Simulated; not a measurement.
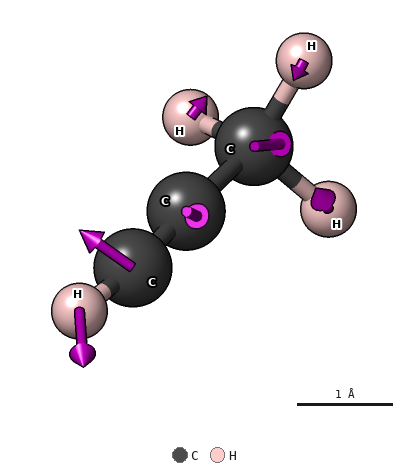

This is a relaxation of C3H4. The starting structure is drawn; purple arrows show the displacements, 20 times their true length. The two geometries are superimposed by the best rigid fit.

Style: ball-and-stick. Shown from a free direction.

The run was meant to prepare an end point of a later path (hydrogen shift) calculation, from a guessed geometry; whether the relaxed structure still is that end point isn't judged here.

Level of theory: RKS PBE0-D4/def2-TZVP. Settings: no spin polarisation; force threshold 0.02 eV/Å; at most 50 steps.

Q: What happened in the run?

A: Over 4 accepted moves (5 points after the start) the energy falls by 0.124 eV. Largest force component: 2.5 eV/Å at the start, 0.014 eV/Å at the end. The line search rejected the trial step at point 3 of the run, counted from 0. The largest move after the best rigid fit is that of an H atom, 0.049 Å. By element the largest moves are H 0.049 Å, C 0.039 Å. Among the contacts that change: C–H 1.138 → 1.093 Å, C–H 1.032 → 1.064 Å, C–C 1.171 → 1.200 Å, C–H 1.107 → 1.093 Å. Among the angles between lasting bonds that change: C–C–H 174.5° → 179.9°, H–C–H 104.7° → 108.0°, C–C–C 177.7° → 179.9°.

The PBE0-D4/def2-TZVP relaxation behind this (7 atoms in its input) took 9.6 s (wall time) on 2 threads of Intel Xeon at 2.8 GHz (Skylake/Cascade Lake), with a peak memory of 0.19 GiB. Launch command: `dft run input.yaml --threads 2 --pin off --max-ram 3072MiB --backend cpu --events-out ev --progress --plain --runs-dir out`. The host was shared with other jobs. The program was a development build.
